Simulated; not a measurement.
**Sensitivity of the G0W0 gap of Te3As2 (quintuple layer)**

A base run on Te3As2 (quintuple layer), then changed inputs.

Calculated with an electronic-structure code; G0W0 on PBE, plane waves, PAW; PAW set soft_1.

### Step 1. The structure

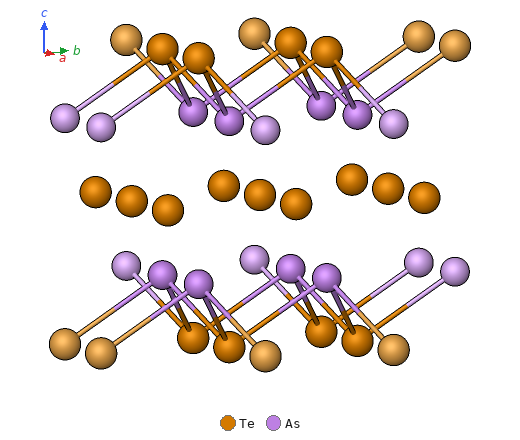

The starting structure, seen from the side, with the c axis up (tellurium orange, arsenic purple). 2×2×1 cells are drawn. Some periodic images of atoms are drawn too.

The cell holds 5 atoms: 3 Te and 2 As. Its edges and angles: a = 4.068 Å, b = 4.068 Å, c = 37.100 Å, α = 90.0°, β = 90.0°, γ = 120.0°. Vacuum lies along c.

The structure was relaxed with PBE. The runs that relaxed it are not among those shown. Spin-orbit coupling is left out unless a step names it. The Coulomb interaction is cut off across the vacuum.

### Step 2. The base run: 6×6×1 mesh, 294 empty bands, screening to 39 eV, PAW set soft_1 files

Now the one-shot GW correction: screening in the RPA, then the self-energy of the levels asked for. This step takes PAW set soft_1 files.

Contents of input.yaml:

```yaml
crystal:
  lattice:
    - [4.0679918065, 0.0, 0.0]
    - [-2.0339959032, 3.5229842468, 0.0]
    - [0.0, 0.0, 37.1]
  atoms:
    - { symbol: Te, position: [0.0, 0.0, 0.5] }
    - { symbol: As, position: [0.3333333333, 0.6666666667, 0.5501909022] }
    - { symbol: As, position: [0.6666666667, 0.3333333333, 0.4498090978] }
    - { symbol: Te, position: [0.6666666667, 0.3333333333, 0.5934760859] }
    - { symbol: Te, position: [0.3333333333, 0.6666666667, 0.4065239141] }
  periodic: [true, true, false]
kpoints:
  mp_grid: { grid: [6, 6, 1] }
hamiltonian:
  xc: pbe
  pseudopotentials: { kind: paw, paw: { folder: soft_1 } }
scf:
  occupations: { method: fixed }
gw:
  n_empty_bands: 294
  ecut_chi: 39.0
  qp_bands: [v2, c2]
  qp_kpoints: band_edges
  screening: { model: contour_deformation }
```

Command:

```console
> dft run input.yaml --threads 4 --pin off --max-ram 17510MiB --backend cpu --events-out ev --progress --plain --runs-dir out
```

Numbers of over 12 decimals in the logs are rounded to 6 here.

Log:

```text
Engine: dft, aarch64-unknown-linux-gnu
Pseudopotentials: kind: paw
Pseudopotential: Te, paw, valence charge 16, recommended cutoff 420 eV (normal), soft_1/Te.paw
Pseudopotential: As, paw, valence charge 15, recommended cutoff 420 eV (normal), soft_1/As.paw
Functional definition: PBE
  parameter kappa = 0.804
  parameter beta = 0.066725
  exchange = pbe_x(kappa = kappa, mu = beta*pi^2/3)
  correlation = pbe_c(beta = beta)
Crystal: 5 atoms, lattice volume = 531.698 Å³
Basis set: ecut = 420 eV, 10407 PW (Γ)
Bands: 47, of which v1, the nominal top of the filled ones, is band 39 counted from 1 (38 counted from 0)
Symmetry: 12 space group operations
Space group: P-3m1 (ITA 164), of the structure as read, at distance tolerance 8.1e-5 Å
k-points: 7 of 36
Non-local potential: Te, projectors of the file, l = 0: 2, l = 1: 2, l = 2: 2, l = 3: 1
Non-local potential: As, projectors of the file, l = 0: 2, l = 1: 2, l = 2: 3, l = 3: 1
PAW form: soft (Blöchl's): semilocal exchange-correlation on the pseudo side does not see the compensation charge
PAW one-centre angular grid: Te, 590 points (default); XC on 64 Gauss nodes
PAW one-centre angular grid: As, 590 points (default); XC on 64 Gauss nodes
Initial density: superposition of atomic densities (neutral atoms: chi_scale 0, normalization atom)
Initial wavefunctions: pseudopotential atomic-orbital guess
Functional: x = pbe(κ = 0.804, μ = 0.219515), c = pbe(β = 0.066725)
iter 1 solved again at ethr=5.18e-4 eV; its pass at ethr=3.10e-3 eV (dr2=4.04e-1 eV) is discarded
SCF iter   1: F=—  HF=-30652.456371 eV  |F-HF|=—  |Δ(HF+E_count)|=         —  Δρ=7.76e-3  dr2=4.10e-1  ethr=5.18e-4  ⟨swp⟩=2.1  Hψ=1688  notcnv=0  defer=38
preconditioner: auto → Resta (q_TF=auto, 1.981 Å⁻¹)  ε∞=1.9  [insulator: Δε(μ)=0.883 eV  Ē_g=8.839 eV  n_scr=88 (ndim 8)  ℏωp=8.5 eV  f_vac=0.707  ε∞_Penn≈1.9  vacuum switching on, ρ_ref=5.7e-3 e/Å³]
SCF iter   2: F=—  HF=-30652.455892 eV  |F-HF|=—  |Δ(HF+E_count)|=   4.79e-4  Δρ=4.45e-3  dr2=4.02e-1  ethr=5.18e-4  ⟨swp⟩=3.7  Hψ=452  notcnv=0  defer=40
SCF iter   3: F=—  HF=-30652.462362 eV  |F-HF|=—  |Δ(HF+E_count)|=   6.47e-3  Δρ=3.55e-3  dr2=4.35e-1  ethr=5.16e-4  ⟨swp⟩=3.9  Hψ=499  notcnv=0  defer=40
SCF iter   4: F=—  HF=-30652.426901 eV  |F-HF|=—  |Δ(HF+E_count)|=   3.55e-2  Δρ=1.07e-3  dr2=5.47e-3  ethr=5.16e-4  ⟨swp⟩=3.0  Hψ=444  notcnv=0  defer=40
SCF iter   5: F=—  HF=-30652.427404 eV  |F-HF|=—  |Δ(HF+E_count)|=   5.03e-4  Δρ=2.27e-4  dr2=4.29e-4  ethr=7.01e-6  ⟨swp⟩=3.1  Hψ=497  notcnv=0  defer=40
SCF iter   6: F=—  HF=-30652.427456 eV  |F-HF|=—  |Δ(HF+E_count)|=   5.19e-5  Δρ=7.46e-5  dr2=8.43e-5  ethr=5.50e-7  ⟨swp⟩=3.4  Hψ=597  notcnv=0  defer=40
SCF iter   7: F=—  HF=-30652.427452 eV  |F-HF|=—  |Δ(HF+E_count)|=   3.82e-6  Δρ=2.69e-5  dr2=1.11e-5  ethr=1.08e-7  ⟨swp⟩=2.0  Hψ=420  notcnv=0  defer=39
SCF iter   8: F=—  HF=-30652.427453 eV  |F-HF|=—  |Δ(HF+E_count)|=   7.84e-7  Δρ=6.48e-6  dr2=6.13e-7  ethr=1.42e-8  ⟨swp⟩=3.0  Hψ=595  notcnv=0  defer=39
SCF iter   9: F=-30652.427453 eV  HF=-30652.427453 eV  |F-HF|=1.21e-8  |Δ(HF+E_count)|=   1.94e-8  Δρ=1.52e-6  dr2=2.97e-8  ethr=1.28e-10  ⟨swp⟩=21.7  Hψ=1994  notcnv=0
SCF 1 converged in 9 iterations: F = -30652.427453 eV  dr2 = 2.97e-8
[...]
NSCF: frozen V_eff on 7 k-points
G₀W₀ screening: q 1/7
[... further progress lines ...]
SCF converged after 9 iterations
Free energy (F): -30652.427453 eV
Harris-Foulkes:  -30652.427453 eV  (|F-HF|=1.21e-8)
Internal energy: -30652.427453 eV  (E = F + TS)
E sigma→0 (E₀):  -30652.427453 eV
Fermi energy:    -5.004518 eV
--- Per-component energies (eV) ---
  E_band       = -2350.954040
  E_kinetic    = 704.757989
  E_local      = -252293.714865  (includes V_loc(G=0)·N_el)
  E_nonlocal   = -588.995247
  E_hartree    = 125843.244125
  E_xc         = -505.655637
  E_vxc        = -449.648033  (∫ρ·V_xc dr)
  E_paw        = -18038.785619  (= ΣΔE_a)
  E_vpaw       = -1409.879848  (= ΣTr[D̂ρ^β])
  E_aug_tail   = 0.000256  (compensation charges beyond the density's cutoff)
  E_ewald      = 114226.721545
  E_smearing   = -0.000000  (= −TS)
  E_closure    = -0.000000  (closes the sum)
  Σ components = -30652.427453   (vs F -30652.427453, Δ=0.00e0)
--- Band table (eV; the first three rows and the last of 7) ---
  k-point 0: bands = [... 35 lower, -6.1270, -5.6528, -5.3032, -5.3032, -4.1542, -3.8457, -3.8457, -2.6360, ... 4 higher]
  k-point 1: bands = [... 35 lower, -6.6902, -5.5351, -5.1781, -5.0045, -3.8451, -3.4970, -3.3452, -2.2832, ... 4 higher]
  k-point 2: bands = [... 35 lower, -7.1143, -6.1662, -5.6084, -5.4285, -3.6898, -3.1673, -3.0228, -1.7432, ... 4 higher]
  k-point 6: bands = [... 35 lower, -7.9116, -6.4026, -5.5026, -5.5026, -3.4058, -2.7858, -2.7858, -1.4018, ... 4 higher]
--- G₀W₀: contour deformation, 7 samples at zero and on the imaginary axis and 1 off it, 36 q-points, 294 empty bands' worth ---
  eigenvalues of the whole cell's RPA ε∞ on this k-mesh (on a slab, of 1 + 4πα/V) = 1.2520, 13.9843, 13.9843; static W/v taken at q = 0 is 0.230580
  gw.qp_kpoints: band_edges: 7 of 7 stored k-points solved, in 1 pass; an edge of the gap read off the rows below is read off those points alone
    ik  band        ε_KS         Σx   Σc(E_QP)       V_xc       Z   E_QP_lin       E_QP  E_QP is
     0    38     -5.3032   -15.0392     1.1902   -13.9833  0.7081    -5.1694    -5.1688  root
     0    39     -5.3032   -15.0392     1.1902   -13.9833  0.7081    -5.1694    -5.1688  root
     0    40     -4.1542   -10.5699    -2.8622   -13.8902  0.7237    -3.6884    -3.6962  root
     0    41     -3.8457   -11.1758    -2.2599   -13.8234  0.7082    -3.4528    -3.4580  root
     1    38     -5.1781   -15.2323     1.2292   -14.1577  0.7085    -5.0244    -5.0236  root
     1    39     -5.0045   -14.8057     0.8854   -14.1245  0.7106    -4.8016    -4.8003  root
     1    40     -3.8451   -10.6402    -2.6975   -13.7646  0.7168    -3.4115    -3.4183  root
     1    41     -3.4970   -11.1648    -2.4601   -14.0396  0.7048    -3.0753    -3.0823  root
[...]
6    38     -5.5026   -14.6717     1.2527   -13.5402  0.7014    -5.3819    -5.3813  root
     6    39     -5.5026   -14.6717     1.2527   -13.5402  0.7014    -5.3819    -5.3813  root
     6    40     -3.4058    -9.6482    -2.9461   -12.9499  0.7088    -3.0447    -3.0502  root
     6    41     -2.7858   -10.2681    -3.1037   -13.7840  0.6911    -2.3642    -2.3737  root
```

Run time: 2.1 min. Hardware: 4 threads of Arm Neoverse V2, shared host; peak memory 2.6 GiB.

The column dr2 measures how far the density is from self-consistency, as an energy; F and HF (Harris–Foulkes) agree once it is small.

This step gave:

* bands summed: 333
* plane waves in the screening matrix: 277
* q-points in the mesh: 36
* G0W0 gap on the mesh: 1.104 eV
* k of the valence top: 0, 0.1667, 0
* k of the conduction bottom: 0, 0, 0
* starting gap on the mesh: 0.8503 eV
* Z at the valence top: 0.7106
* Z at the conduction bottom: 0.7237
* least direct G0W0 gap on the computed points: 1.382 eV

The gap on the mesh goes from 0.85 eV to 1.10 eV, a correction of +0.25 eV. Between the two edge states, bare exchange in place of the xc potential would open the gap by 4.00 eV, and correlation takes back 3.75 eV.

### Step 3. Variant: frequency model

Edit input.yaml of step 2 so:

```diff
@@ -24,2 +24,2 @@
   qp_kpoints: band_edges
-  screening: { model: contour_deformation }
+  screening: { model: godby_needs }
```

Log:

```text
[...]
Crystal: 5 atoms, lattice volume = 531.698 Å³
Basis set: ecut = 420 eV, 10407 PW (Γ)
Bands: 47, of which v1, the nominal top of the filled ones, is band 39 counted from 1 (38 counted from 0)
Symmetry: 12 space group operations
[...]
k-points: 7 of 36
[...]
SCF iter   9: F=-30652.427453 eV  HF=-30652.427453 eV  |F-HF|=1.21e-8  |Δ(HF+E_count)|=   1.94e-8  Δρ=1.52e-6  dr2=2.97e-8  ethr=1.28e-10  ⟨swp⟩=21.7  Hψ=1994  notcnv=0
SCF 1 converged in 9 iterations: F = -30652.427453 eV  dr2 = 2.97e-8
[...]
NSCF: frozen V_eff on 7 k-points
G₀W₀ screening: q 1/7
[... further progress lines ...]
SCF converged after 9 iterations
Free energy (F): -30652.427453 eV
[...]
Internal energy: -30652.427453 eV  (E = F + TS)
E sigma→0 (E₀):  -30652.427453 eV
Fermi energy:    -5.004518 eV
[...]
--- Band table (eV; the first three rows and the last of 7) ---
  k-point 0: bands = [... 35 lower, -6.1270, -5.6528, -5.3032, -5.3032, -4.1542, -3.8457, -3.8457, -2.6360, ... 4 higher]
  k-point 1: bands = [... 35 lower, -6.6902, -5.5351, -5.1781, -5.0045, -3.8451, -3.4970, -3.3452, -2.2832, ... 4 higher]
  k-point 2: bands = [... 35 lower, -7.1143, -6.1662, -5.6084, -5.4285, -3.6898, -3.1673, -3.0228, -1.7432, ... 4 higher]
  k-point 6: bands = [... 35 lower, -7.9116, -6.4026, -5.5026, -5.5026, -3.4058, -2.7858, -2.7858, -1.4018, ... 4 higher]
--- G₀W₀: ω_p = 29.1312 eV, 36 q-points, 294 empty bands' worth ---
[...]
GN-PPA: 1482842/3117187 pairs with Re ω̃² < 0 across q-mesh
[...]
0    38     -5.3032   -15.0392     1.1722   -13.9833  0.7678    -5.1870    -5.1868  root
     0    39     -5.3032   -15.0392     1.1722   -13.9833  0.7678    -5.1870    -5.1868  root
     0    40     -4.1542   -10.5699    -2.8492   -13.8902  0.7728    -3.6811    -3.6831  root
     0    41     -3.8457   -11.1758    -2.2402   -13.8234  0.7642    -3.4369    -3.4383  root
     1    38     -5.1781   -15.2323     1.2183   -14.1577  0.7673    -5.0346    -5.0344  root
     1    39     -5.0045   -14.8057     0.8843   -14.1245  0.7680    -4.8018    -4.8014  root
     1    40     -3.8451   -10.6402    -2.6799   -13.7646  0.7700    -3.3988    -3.4006  root
     1    41     -3.4970   -11.1648    -2.4270   -14.0396  0.7637    -3.0474    -3.0491  root
[...]
6    38     -5.5026   -14.6717     1.2288   -13.5402  0.7644    -5.4054    -5.4052  root
     6    39     -5.5026   -14.6717     1.2288   -13.5402  0.7644    -5.4054    -5.4052  root
     6    40     -3.4058    -9.6482    -2.9387   -12.9499  0.7670    -3.0414    -3.0428  root
     6    41     -2.7858   -10.2681    -3.0462   -13.7840  0.7633    -2.3137    -2.3162  root
```

The job ended after 2.4 min (4 threads; peak memory 2.6 GiB).

The G0W0 gap on the mesh is 1.101 eV.

Against the base:

```tsv
setting	base	variant
frequency model	contour deformation	plasmon pole
```

```tsv
quantity	variant	base
starting gap on the mesh	0.850	0.850
G0W0 gap on the mesh	1.101	1.104
least direct G0W0 gap on the computed points	1.401	1.382
Z at the valence top	0.768	0.711
Z at the conduction bottom	0.768	0.724
```

### Step 4. Outcome

- base: 1.10 eV, 2.1 min
- frequency model: 1.10 eV, 2.4 min

What this shows: Frequency model: the gap moves by −0.003 eV. All runs here use a coarse mesh and modest cutoffs; they test settings and are not final values. Mesh or cutoff lie under what a gap needs, so these runs test behaviour and cost; their gaps are not to be quoted. The mesh in the plane is coarse for a sheet; gap and any exciton binding can still move on denser ones. The many-body steps are scalar-relativistic: spin-orbit coupling is not in them.

[Paths, hosts, dates, memory and timing lines, banners, echoed tables and standing remarks are left out of the program output.]

[Logs are printed without paths, hosts, clocks, repeated set-up lines and the standing remarks that a program may print on its own settings, such as how far it seeks lower states.]

[Runs of the session that timed out or met a known fault of the program may be left out.]

[Cells called generated may have been cut or substituted from an entry of the Crystallography Open Database or the Materials Project.]

[Hosts, paths, dates, database ids (printed as entryN), source tags and the programs' standing remarks are cut or masked in the printed files.]
